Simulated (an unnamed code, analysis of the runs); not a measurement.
# Conductance against length: SiH2(OSiH2)1 chain with thiolate ends, between Au (111) faces with adatoms, and longer members, part 3 of 4

Aim: the decay constant of the conductance with molecular length.

unnamed code; DFT PBE, plane waves, PAW; relaxation of a junction, electrodes held but for their tips (the session's first sound run).

So far, conductance at 300 K, interpolated from T(E) (G₀): step 4 (Landauer integrals, 56 atoms) 0.00285.

## 5. Relaxation of the scattering region, 60 atoms, molecule siloxane 2, thiolate ends, units 2

This step: DFT PBE, plane waves, PAW; relaxation of a junction, electrodes held but for their tips (unnamed code).

System of this step: SiH2(OSiH2)2 chain with thiolate ends, between Au (111) faces with adatoms. The cell holds 60 atoms: 47 Au, 2 S, 3 Si, 2 O and 6 H. Its edges and angles: a = 8.825 Å, b = 8.825 Å, c = 26.368 Å, α = 90.0°, β = 90.0°, γ = 60.0°. Electrodes: Au (111) 3x3 face with an adatom; the apex atoms were set 12.294 Å apart; the free molecule is S[SiH2]O[SiH2]O[SiH2]S. Regions: lower lead, 28 atoms (28 Au); bridge, 13 atoms (2 S, 3 Si, 2 O and 6 H); upper lead, 19 atoms (19 Au). The structure is stacked along c, and the current runs across the ab planes.

The bridge and the electrodes' tips relax, while 45 atoms stay at the lead's spacing, so that the ends still repeat as a lead.

input.yaml

```yaml
crystal:
  lattice:
    - [8.8246926292, 0.0, 0.0]
    - [4.4123463146, 7.6424079975, 0.0]
    - [0.0, 0.0, 26.3680387996]
  atoms:
    - { symbol: Au, position: [0.833333333, 0.833333333, 0.0] }
    - { symbol: Au, position: [0.833333333, 0.166666667, 0.0] }
    - { symbol: Au, position: [0.833333333, 0.5, 0.0] }
    - { symbol: Au, position: [0.166666667, 0.833333333, 0.0] }
    - { symbol: Au, position: [0.166666667, 0.166666667, 0.0] }
    - { symbol: Au, position: [0.166666667, 0.5, 0.0] }
    - { symbol: Au, position: [0.5, 0.833333333, 0.0] }
    - { symbol: Au, position: [0.5, 0.166666667, 0.0] }
    - { symbol: Au, position: [0.5, 0.5, 0.0] }
    - { symbol: Au, position: [0.944444444, 0.944444444, 0.09108668] }
    - { symbol: Au, position: [0.944444444, 0.277777778, 0.09108668] }
    - { symbol: Au, position: [0.944444444, 0.611111111, 0.09108668] }
    - { symbol: Au, position: [0.277777778, 0.944444444, 0.09108668] }
    - { symbol: Au, position: [0.277777778, 0.277777778, 0.09108668] }
    - { symbol: Au, position: [0.277777778, 0.611111111, 0.09108668] }
    - { symbol: Au, position: [0.611111111, 0.944444444, 0.09108668] }
    - { symbol: Au, position: [0.611111111, 0.277777778, 0.09108668] }
    - { symbol: Au, position: [0.611111111, 0.611111111, 0.09108668] }
    - { symbol: Au, position: [0.055555556, 0.055555556, 0.182173361] }
    - { symbol: Au, position: [0.055555556, 0.388888889, 0.182173361] }
    - { symbol: Au, position: [0.055555556, 0.722222222, 0.182173361] }
    - { symbol: Au, position: [0.388888889, 0.055555556, 0.182173361] }
    - { symbol: Au, position: [0.388888889, 0.388888889, 0.182173361] }
    - { symbol: Au, position: [0.388888889, 0.722222222, 0.182173361] }
    - { symbol: Au, position: [0.722222222, 0.055555556, 0.182173361] }
    - { symbol: Au, position: [0.722222222, 0.388888889, 0.182173361] }
    - { symbol: Au, position: [0.722222222, 0.722222222, 0.182173361] }
    - { symbol: Au, position: [0.5, 0.5, 0.266883973] }
    - { symbol: S, position: [0.445461288, 0.435502749, 0.348038618] }
    - { symbol: Si, position: [0.530240725, 0.591465953, 0.387509412] }
    - { symbol: O, position: [0.521830703, 0.564129144, 0.449001885] }
    - { symbol: Si, position: [0.374575076, 0.619474229, 0.494197055] }
    - { symbol: O, position: [0.469710574, 0.566403527, 0.550266108] }
    - { symbol: Si, position: [0.413653561, 0.563030728, 0.609677274] }
    - { symbol: S, position: [0.635779741, 0.492974221, 0.656856481] }
    - { symbol: H, position: [0.414002556, 0.777365093, 0.373586311] }
    - { symbol: H, position: [0.711989928, 0.535116635, 0.371801695] }
    - { symbol: H, position: [0.25302257, 0.810839696, 0.492565457] }
    - { symbol: H, position: [0.27277793, 0.529613619, 0.486489154] }
    - { symbol: H, position: [0.356613376, 0.432387409, 0.616403463] }
    - { symbol: H, position: [0.270837302, 0.738336876, 0.625021643] }
    - { symbol: Au, position: [0.5, 0.5, 0.733116027] }
    - { symbol: Au, position: [0.277777778, 0.277777778, 0.817826639] }
    - { symbol: Au, position: [0.277777778, 0.611111111, 0.817826639] }
    - { symbol: Au, position: [0.277777778, 0.944444444, 0.817826639] }
    - { symbol: Au, position: [0.611111111, 0.277777778, 0.817826639] }
    - { symbol: Au, position: [0.611111111, 0.611111111, 0.817826639] }
    - { symbol: Au, position: [0.611111111, 0.944444444, 0.817826639] }
    - { symbol: Au, position: [0.944444444, 0.277777778, 0.817826639] }
    - { symbol: Au, position: [0.944444444, 0.611111111, 0.817826639] }
    - { symbol: Au, position: [0.944444444, 0.944444444, 0.817826639] }
    - { symbol: Au, position: [0.388888889, 0.388888889, 0.90891332] }
    - { symbol: Au, position: [0.388888889, 0.722222222, 0.90891332] }
    - { symbol: Au, position: [0.388888889, 0.055555556, 0.90891332] }
    - { symbol: Au, position: [0.722222222, 0.388888889, 0.90891332] }
    - { symbol: Au, position: [0.722222222, 0.722222222, 0.90891332] }
    - { symbol: Au, position: [0.722222222, 0.055555556, 0.90891332] }
    - { symbol: Au, position: [0.055555556, 0.388888889, 0.90891332] }
    - { symbol: Au, position: [0.055555556, 0.722222222, 0.90891332] }
    - { symbol: Au, position: [0.055555556, 0.055555556, 0.90891332] }
kpoints:
  mp_grid: { grid: [2, 2, 1] }
scf:
  occupations: { method: fermi_dirac, width: 0.1 }
hamiltonian:
  xc: pbe
relax:
  constraints:
    - { sites: [0, 1, 2, 3, 4, 5, 6, 7, 8, 9, 10, 11, 12, 13, 14, 15, 16, 17, 18, 19, 20, 21, 22, 23, 24, 25, 26, 42, 43, 44, 45, 46, 47, 48, 49, 50, 51, 52, 53, 54, 55, 56, 57, 58, 59] }
  f_tol: 0.05
  max_steps: 35
```

Command:

```sh
$ dft run input.yaml --threads 16 --pin off --max-ram 61440MiB --backend cuda --events-out ev --progress --plain --runs-dir out
```

Numbers of over 12 decimals in the logs are rounded to 6 here.

Log:

```text
[...]
GPU FFT provider: cuFFT
GPU libraries: cuBLAS 13.8.1, cuFFT 12.4.0, cuSOLVER 12.3.2
[...]
Crystal: 60 atoms, lattice volume = 1778.311 Å³
Basis set: ecut = 420 eV, 34715 PW (Γ), exchange–correlation on 120×120×360 points (8 copies of the dense FFT grid, shifted against one another)
Bands: 561, of which v1, the nominal top of the filled ones, is band 468 counted from 1 (467 counted from 0)
[...]
- { symbol: H, position: [0.191333, 0.825950, 0.489079] }
    - { symbol: H, position: [0.230892, 0.530904, 0.477802] }
    - { symbol: H, position: [0.286599, 0.440202, 0.614582] }
    - { symbol: H, position: [0.206790, 0.745796, 0.627443] }
[...]
- { symbol: Au, position: [0.722222, 0.055555556, 0.908913] }
    - { symbol: Au, position: [0.055556, 0.388889, 0.908913] }
    - { symbol: Au, position: [0.055556, 0.722222, 0.908913] }
    - { symbol: Au, position: [0.055556, 0.055555556, 0.908913] }
[key lines of the parts left out:]
SCF converged after 8 iterations
Free energy (F): -622956.099492 eV
Fermi energy:    6.906782 eV
```

Run time: 12 s. Hardware: 1 × NVIDIA GB200 with 16 threads of Arm Neoverse V2, shared host; peak memory 1.8 GiB; 38 s of CPU time.

The steps of the relaxation:

```
step  energy less that of the first step (eV)  largest force component (eV/Å)
   1                                   0.0000                          0.4029
   2                                  -0.0827                          0.4310
   3                                  -0.1155                          0.0961
   4                                  -0.1299                          0.2678
   5                                  -0.1406                          0.1268
   6                                  -0.1434                          0.0898
   7                                  -0.1461                          0.0841
   8                                  -0.1475                          0.0478
   9                                  -0.1475                          0.0478
  10                                  -0.1483                          0.0426
```

The atoms that moved most (Å):

```
atom      dx      dy      dz  length
 O33  -0.601   0.127  -0.012   0.615
 H37   0.070  -0.190   0.572   0.607
 H40  -0.583   0.060  -0.048   0.588
Si34  -0.559   0.057  -0.002   0.562
 H41  -0.532   0.057   0.064   0.539
 S35  -0.478  -0.041  -0.143   0.500
 H38  -0.478   0.115  -0.092   0.500
Si32  -0.450   0.111  -0.064   0.468
```

The largest force component on a free atom ends at 0.043 eV/Å, under the limit of 0.05. The apex atoms end 12.37 Å apart, and their nearest bridge atoms lie at 2.29 Å (Au–S) and 2.29 Å (Au–S).

## 6. The open system, 60 atoms, molecule siloxane 2, thiolate ends, units 2

This step: DFT PBE, plane waves, PAW; transmission of a junction between electrodes (unnamed code).

The transmission is computed for this geometry in the same way.

Edit input.yaml of step 5 so:

```diff
@@ -33,17 +33,17 @@
     - { symbol: Au, position: [0.722222222, 0.722222222, 0.182173361] }
-    - { symbol: Au, position: [0.5, 0.5, 0.266883973] }
-    - { symbol: S, position: [0.445461288, 0.435502749, 0.348038618] }
-    - { symbol: Si, position: [0.530240725, 0.591465953, 0.387509412] }
-    - { symbol: O, position: [0.521830703, 0.564129144, 0.449001885] }
-    - { symbol: Si, position: [0.374575076, 0.619474229, 0.494197055] }
-    - { symbol: O, position: [0.469710574, 0.566403527, 0.550266108] }
-    - { symbol: Si, position: [0.413653561, 0.563030728, 0.609677274] }
-    - { symbol: S, position: [0.635779741, 0.492974221, 0.656856481] }
-    - { symbol: H, position: [0.414002556, 0.777365093, 0.373586311] }
-    - { symbol: H, position: [0.711989928, 0.535116635, 0.371801695] }
-    - { symbol: H, position: [0.25302257, 0.810839696, 0.492565457] }
-    - { symbol: H, position: [0.27277793, 0.529613619, 0.486489154] }
-    - { symbol: H, position: [0.356613376, 0.432387409, 0.616403463] }
-    - { symbol: H, position: [0.270837302, 0.738336876, 0.625021643] }
-    - { symbol: Au, position: [0.5, 0.5, 0.733116027] }
+    - { symbol: Au, position: [0.502390365, 0.501959253, 0.2652979828] }
+    - { symbol: S, position: [0.452039607, 0.4519659644, 0.3471833035] }
+    - { symbol: Si, position: [0.5382129419, 0.5935787679, 0.3943738069] }
+    - { symbol: O, position: [0.4810028859, 0.584308458, 0.4532525874] }
+    - { symbol: Si, position: [0.3162886607, 0.6340273411, 0.4917830054] }
+    - { symbol: O, position: [0.3932824767, 0.5829649554, 0.5498038752] }
+    - { symbol: Si, position: [0.346599522, 0.5704672242, 0.6096034317] }
+    - { symbol: S, position: [0.5842852586, 0.4876741402, 0.651432203] }
+    - { symbol: H, position: [0.4543822572, 0.779741958, 0.3775291124] }
+    - { symbol: H, position: [0.732370517, 0.5101957799, 0.3934858995] }
+    - { symbol: H, position: [0.1913328833, 0.8259501373, 0.4890793301] }
+    - { symbol: H, position: [0.230892107, 0.5309038482, 0.4778022352] }
+    - { symbol: H, position: [0.2865993123, 0.4402023872, 0.614582064] }
+    - { symbol: H, position: [0.2067902158, 0.7457957326, 0.6274427807] }
+    - { symbol: Au, position: [0.5038761212, 0.4981205251, 0.7345291644] }
     - { symbol: Au, position: [0.277777778, 0.277777778, 0.817826639] }
@@ -67,3 +67,3 @@
 kpoints:
-  mp_grid: { grid: [2, 2, 1] }
+  mp_grid: { grid: [4, 4, 1] }
 scf:
@@ -72,6 +72,7 @@
   xc: pbe
-relax:
-  constraints:
-    - { sites: [0, 1, 2, 3, 4, 5, 6, 7, 8, 9, 10, 11, 12, 13, 14, 15, 16, 17, 18, 19, 20, 21, 22, 23, 24, 25, 26, 42, 43, 44, 45, 46, 47, 48, 49, 50, 51, 52, 53, 54, 55, 56, 57, 58, 59] }
-  f_tol: 0.05
-  max_steps: 35
+output:
+  transmission: { leads: [[51, 8]], e_range: [-1.0, 1.0], de: 0.05, kmesh: [4, 4] }
+  dos: { projected: true, e_range: [-5, 4] }
+  write_potential: true
+  write_density: true
+  volumetric_format: npy
```

Log:

```text
[...]
GPU FFT provider: cuFFT
GPU libraries: cuBLAS 13.8.1, cuFFT 12.4.0, cuSOLVER 12.3.2
[...]
Crystal: 60 atoms, lattice volume = 1778.311 Å³
Basis set: ecut = 420 eV, 34715 PW (Γ)
Bands: 561, of which v1, the nominal top of the filled ones, is band 468 counted from 1 (467 counted from 0)
Symmetry: 1 space group operations
[...]
k-points: 10 of 16 (time reversal used)
[...]
k-point 9: bands = [... 464 lower, 6.7630, 6.7960, 6.9415, 7.0119, 7.0607, 7.0730, 7.0880, 7.1778, ... 89 higher]
--- Transmission ---
  basis      : 595 plane waves across, 39 finite elements along
  points     : 10, standing for a mesh of 4 x 4
  on the GPU : 10 of these points
[...]
channels       : 7.437500e0 a spin
[...]
junction   : crystal 0 to crystal 0, 0.50 to 24.47 Å
    transmission   : 4.048031e-5 a spin
[...]
[key lines of the parts left out:]
SCF converged after 11 iterations
Free energy (F): -622957.816650 eV
Fermi energy:    6.823299 eV
```

It took 64 s on 1 × NVIDIA GB200 with 16 threads; peak memory 17 GiB; 6.7 min of CPU time.

Transmission, one spin against energy, zero at the Fermi level:

```
energy (eV)  transmission, one spin
     -1.000                  6.4e-4
     -0.900                  3.6e-4
     -0.750                  2.2e-4
     -0.650                  2.2e-4
     -0.550                  3.1e-4
     -0.400                  6.8e-4
     -0.300                  3.1e-4
     -0.200                  1.4e-4
     -0.050                  5.4e-5
      0.000                  4.0e-5
      0.050                  3.4e-5
      0.200                  2.4e-5
      0.300                  2.2e-5
      0.400                  7.7e-5
      0.550                  1.2e-5
      0.650                  1.1e-5
      0.750                  1.1e-5
      0.900                  1.2e-5
      1.000                  1.2e-5
```

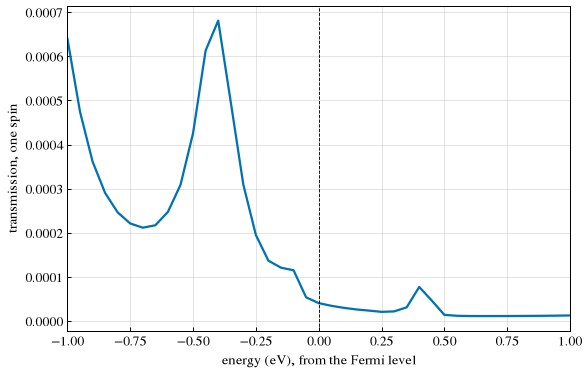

Transmission, one spin, plotted against energy.

The transmission at the computed energy nearest the Fermi level is 4.0e-5. This chain holds gauche bonds, so it is not the stretched conformer. The lead's Hamiltonian steps by 37.6 meV, which the program calls too much for a lead.

## 7. Conductance and thermopower from T(E), 60 atoms

This step: Landauer integrals over the computed T(E), interpolated linearly between its energies (analysis of the runs above).

The thermopower is 48.8 μV/K. The Lorenz ratio is 1.20, where the Wiedemann-Franz law gives 1. These values rest on a semilocal level alignment and on the mesh across the current. Moving the level by up to 0.1 eV either way gives 23 to 60 μV/K.

[end of part 3 of 4]

[Logs are printed without paths, hosts, clocks, repeated set-up lines and the standing remarks that a program may print on its own settings, such as how far it seeks lower states.]

[Hosts, paths, dates, database ids (printed as entryN), source tags and the programs' standing remarks are cut or masked in the printed files.]
